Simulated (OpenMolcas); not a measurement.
## Run report: CH$_{2}$F$_{2}$ (charge +1), excited-state calculation (part 1 of 3)

CH$_{2}$F$_{2}$, charge +1, multiplicity 2, computed with MC-PDFT (tOreLYP)/ANO-RCC-VDZP, DKH2 (OpenMolcas 26.06).

The geometry is that of the parent species in another charge or spin state. The geometry comes from this level: PBE0-D4/def2-TZVP.

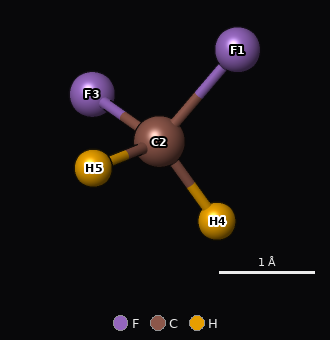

**Figure 1.** The structure (ball-and-stick view, seen at a tilt; atoms are numbered from 1 in the order of the input).

### Input
```
&GATEWAY
Coord
5
angstrom
F       -1.073300       0.191200       0.698300
C        0.010100      -0.016900      -0.082300
F        1.090500      -0.179200       0.713200
H       -0.142700      -0.932900      -0.659500
H        0.165300       0.864200      -0.711100
Basis = ANO-RCC-VDZP
Group = NoSym
RICD
&SEWARD
GridInput
Grid=UltraFine
End of Grid
&RASSCF
FileOrb = $CurrDir/step2.RasOrb
Spin = 2
Nactel = 1 0 0
Inactive = 12
Ras2 = 2
CIRoot = 2 2 1
OrbListing = Few
&MCPDFT
KSDFT = T:OreLYP
```

Hardware: 1 thread of Intel Xeon (Granite Rapids), 64 GiB of memory available, shared host.

Command:
```bash
export MOLCAS_MEM=1860
pymolcas step9.inp > step9.log
```

### What the program printed
```
--- Start Module: gateway ---

                                              &GATEWAY

                       available to each process: 1.9 GB of memory, 1 thread

++    Symmetry information:
      ---------------------

                    Character Table for C1

                             E
                    a        1  x, y, xy, Rz, z, xz, Ry, yz, Rx, I
--

++    Basis set information:
      ----------------------

      Basis set label: F.ANO-RCC...3S2P1D.

      Electronic valence basis set:
      ------------------
      Associated Effective Charge   9.000000 au
      Associated Actual Charge      9.000000 au
      Nuclear Model: Point charge

      Shell  nPrim  nBasis  Cartesian Spherical Contaminant
         s      14       3        X
         p       9       2        X
         d       4       1                 X

      Basis set label: C.ANO-RCC...3S2P1D.

      Electronic valence basis set:
      ------------------
      Associated Effective Charge   6.000000 au
      Associated Actual Charge      6.000000 au
      Nuclear Model: Point charge

      Shell  nPrim  nBasis  Cartesian Spherical Contaminant
         s      14       3        X
         p       9       2        X
         d       4       1                 X

      Basis set label: F.ANO-RCC...3S2P1D.

      Electronic valence basis set:
      ------------------
      Associated Effective Charge   9.000000 au
      Associated Actual Charge      9.000000 au
      Nuclear Model: Point charge

      Shell  nPrim  nBasis  Cartesian Spherical Contaminant
         s      14       3        X
         p       9       2        X
         d       4       1                 X

      Basis set label: H.ANO-RCC...2S1P.

      Electronic valence basis set:
      ------------------
      Associated Effective Charge   1.000000 au
      Associated Actual Charge      1.000000 au
      Nuclear Model: Point charge

      Shell  nPrim  nBasis  Cartesian Spherical Contaminant
         s       8       2        X
         p       4       1        X
--

++    Molecular structure info:
      -------------------------

                    ************************************************
                    **** Cartesian Coordinates / bohr, angstrom ****
                    ************************************************

     Center  Label                x              y              z                     x              y              z
        1      F1              -2.028243       0.361316       1.319596             -1.073300       0.191200       0.698300
        2      C2               0.019086      -0.031936      -0.155524              0.010100      -0.016900      -0.082300
        3      F3               2.060746      -0.338639       1.347753              1.090500      -0.179200       0.713200
        4      H4              -0.269664      -1.762926      -1.246274             -0.142700      -0.932900      -0.659500
        5      H5               0.312372       1.633101      -1.343784              0.165300       0.864200      -0.711100

                    ***************************************
                    *    InterNuclear Distances / bohr    *
                    ***************************************

               1 F1            2 C2            3 F3            4 H4            5 H5
    1 F1       0.000000
    2 C2       2.553857        0.000000
    3 F3       4.148562        2.553876        0.000000
    4 H4       3.766788        2.066261        3.766747        0.000000
    5 H5       3.766897        2.066477        3.766822        3.446922        0.000000

                    *******************************************
                    *    InterNuclear Distances / angstrom    *
                    *******************************************

               1 F1            2 C2            3 F3            4 H4            5 H5
    1 F1       0.000000
    2 C2       1.351443        0.000000
    3 F3       2.195324        1.351453        0.000000
    4 H4       1.993298        1.093418        1.993277        0.000000
    5 H5       1.993356        1.093533        1.993316        1.824033        0.000000

                    **************************************
                    *    Valence Bond Angles / degree    *
                    **************************************
                          Atom centers                 Phi
                      1 F1       2 C2       3 F3       108.63
                      1 F1       2 C2       4 H4       108.78
                      1 F1       2 C2       5 H5       108.77
                      3 F3       2 C2       4 H4       108.77
                      3 F3       2 C2       5 H5       108.77
                      4 H4       2 C2       5 H5       113.03
--

            Nuclear Potential Energy             77.46821051 au

--- Stop Module: gateway /rc=_RC_ALL_IS_WELL_ ---

--- Start Module: seward ---

                                              &SEWARD

                       available to each process: 1.9 GB of memory, 1 thread

               SEWARD will generate:
                  Multipole Moment integrals up to order  2
                  Kinetic Energy integrals
                  Nuclear Attraction integrals (point charge)
                  One-Electron Hamiltonian integrals
                  Velocity integrals
                  Relativistic Douglas-Kroll-Hess integrals:
                    - Parametrization         : EXP
                    - DKH order of Hamiltonian: 2
                    - DKH order of Properties : 0
                         - multipole moment operators
                         - electric potential operators
                         - contact operators
                  Orbital angular momentum around (  0.0171  -0.0016   0.8882 )
                  Velocity quadrupole around (  0.0171  -0.0016   0.8882 )
                  Atomic mean-field integrals
                  RI decomposed two-electron repulsion integrals stored Cholesky style
                   - acCD auxiliary basis
                   - CD Threshold:   1.00E-04

                   Integrals are discarded if absolute value <: 1.00E-14
                   Integral cutoff threshold is set to       <: 1.00E-16

            Nuclear Potential Energy             77.46821051 au

      Basis set specifications :
      Symmetry species         a
      Basis functions           52

--- Stop Module: seward /rc=_RC_ALL_IS_WELL_ ---

--- Start Module: rasscf ---

                                              &RASSCF

                       available to each process: 1.9 GB of memory, 1 thread

      Header of the ONEINT file:
      --------------------------

      OrdInt status: non-squared

      Cartesian coordinates in angstrom:
      -----------------------------------------------------
      No.  Label        X            Y            Z
      -----------------------------------------------------
       1   F1        -1.07330000   0.19120000   0.69830000
       2   C2         0.01010000  -0.01690000  -0.08230000
       3   F3         1.09050000  -0.17920000   0.71320000
       4   H4        -0.14270000  -0.93290000  -0.65950000
       5   H5         0.16530000   0.86420000  -0.71110000
      -----------------------------------------------------
      Nuclear repulsion energy =   77.46821051

++    Wave function specifications:
      -----------------------------

      Number of closed shell electrons          24
      Number of electrons in active shells       1
      Max number of holes in RAS1 space          0
      Max nr of electrons in RAS3 space          0
      Number of inactive orbitals               12
      Number of active orbitals                  2
      Number of secondary orbitals              38
      Spin quantum number                      0.5
      State symmetry                             1
--

++    Orbital specifications:
      -----------------------

      Symmetry species                           1
                                                 a
      Frozen orbitals                            0
      Inactive orbitals                         12
      Active orbitals                            2
      RAS1 orbitals                              0
      RAS2 orbitals                              2
      RAS3 orbitals                              0
      Secondary orbitals                        38
      Deleted orbitals                           0
      Number of basis functions                 52
--

++    CI expansion specifications:
      ----------------------------

      Number of CSFs                             2
      Number of determinants                     2
      Number of root(s) required                 2
      Root chosen for geometry opt.              2
      CI roots used                              1     2
      weights                                0.500 0.500
      highest root included in the CI            2
      max. size of the explicit Hamiltonian      2
--

++    Optimization specifications:
      ----------------------------

      RASSCF algorithm: LK RI/DF
      Maximum number of macro iterations       200
      Maximum number of SX iterations          100
      Threshold for RASSCF energy            1.000E-08
      Threshold for max MO rotation          1.000E-01
      Threshold for max BLB element          1.000E-04
      Level shift parameter                  5.000E-01
      Make Quasi-Newton update
--

      The MO-coefficients are taken from the file:
      step2.RasOrb
      Title: RASSCF average (pseudo-natural) orbitals

      Total molecular charge    1.00

      ************************************************************************************************************************
      *                                            Wave function control section                                             *
      ************************************************************************************************************************

                                         RASSCF iterations: Energy and convergence statistics
                                         ----------------------------------------------------

          iter iter root      energy       change     param      element    value   shift minimum  type update hh:mm:ss
 Nr of preliminary CI iterations:   1
        1   1    7    0  -237.37971217    0.00E+00  -6.50E-02    8  24 1  6.97E-02*  0.15   0.00    SX    NO    0:00:00
        2   1    7    0  -237.40033718   -2.06E-02* -2.35E-02    6  21 1  2.36E-02*  0.16   0.00    SX    NO    0:00:00
        3   1    7    0  -237.40278942   -2.45E-03* -2.08E-02   11  26 1 -9.05E-03*  0.16   0.00    SX    NO    0:00:00
        4   1    6    0  -237.40362069   -8.31E-04*  1.32E-02    8  20 1  8.69E-03*  0.16   0.00    SX    NO    0:00:00
        5   1    6    0  -237.40405924   -4.39E-04*  2.34E-02   11  26 1 -4.70E-03*  0.16   1.23    QN   YES    0:00:00
        6   1    6    0  -237.40452734   -4.68E-04*  3.11E-02    8  20 1 -4.10E-03*  0.16   2.50    LS   YES    0:00:00
        7   1    6    0  -237.40482123   -2.94E-04*  2.41E-02    8  20 1 -5.51E-03*  0.17   1.28    QN   YES    0:00:00
        8   1    6    0  -237.40507452   -2.53E-04*  6.52E-02    8  20 1 -2.79E-03*  0.17   2.50    QN   YES    0:00:00
        9   1    6    0  -237.40558000   -5.05E-04*  4.92E-02    9  19 1  2.68E-03*  0.17   1.88    LS   YES    0:00:00
       10   1    6    0  -237.40571567   -1.36E-04*  1.96E-02    8  20 1  5.00E-03*  0.18   1.17    QN   YES    0:00:00
       11   1    6    0  -237.40588063   -1.65E-04*  2.69E-02    8  20 1  3.52E-03*  0.18   2.50    LS   YES    0:00:00
       12   1    6    0  -237.40597925   -9.86E-05*  3.08E-03    9  13 1  2.03E-03*  0.18   1.17    QN   YES    0:00:00
       13   1    6    0  -237.40601391   -3.47E-05*  2.84E-03    9  13 1  1.85E-03*  0.18   1.93    LS   YES    0:00:00
       14   1    6    0  -237.40602442   -1.05E-05*  3.22E-03    9  13 1  1.68E-03*  0.18   1.01    QN   YES    0:00:00
       15   1    6    0  -237.40603687   -1.25E-05*  3.14E-03    9  13 1  8.76E-04*  0.18   1.99    LS   YES    0:00:00
       16   1    6    0  -237.40604095   -4.07E-06*  2.52E-03    8  16 1  4.98E-04*  0.18   1.01    QN   YES    0:00:00
       17   1    5    0  -237.40604314   -2.20E-06*  6.10E-04    8  16 1  2.69E-04*  0.18   1.32    QN   YES    0:00:00
       18   1    4    0  -237.40604353   -3.83E-07*  2.25E-04   12  17 1  7.31E-05   0.18   1.13    QN   YES    0:00:00
       19   1    5    0  -237.40604355   -2.76E-08*  1.11E-04   12  17 1  2.43E-05   0.18   1.36    QN   YES    0:00:00
       20   1    4    0  -237.40604356   -7.16E-09  -8.98E-05   10  25 1 -1.24E-05   0.18   1.24    QN   YES    0:00:00
      Convergence after 20 iterations
       21   1    4    0  -237.40604357   -4.74E-09  -8.98E-05   12  17 1 -1.67E-05   0.18   1.24    QN   YES    0:00:00

      ************************************************************************************************************************
                                                      Wave function printout:
                       occupation of active orbitals, and spin coupling of open shells (u,d: Spin up or down)
      ************************************************************************************************************************

      Note: transformation to natural orbitals
      has been made, which may change the order of the CSFs.

      printout of CI-coefficients larger than  0.05 for root  1
      energy=    -237.670395
      conf/sym  11     Coeff  Weight
             1  u0  -0.70771 0.50086
             2  0u   0.70650 0.49914

      printout of CI-coefficients larger than  0.05 for root  2
      energy=    -237.141692
      conf/sym  11     Coeff  Weight
             1  u0   0.70650 0.49914
             2  0u   0.70771 0.50086

      Natural orbitals and occupation numbers for root  1
      sym 1:   1.000000  -0.000000

      Natural orbitals and occupation numbers for root  2
      sym 1:  -0.000000   1.000000
```

The OpenMolcas run behind this (5 atoms in its input) took 4.5 s on one thread of Intel Xeon 6975P-C (Granite Rapids). The machine was shared with other jobs.
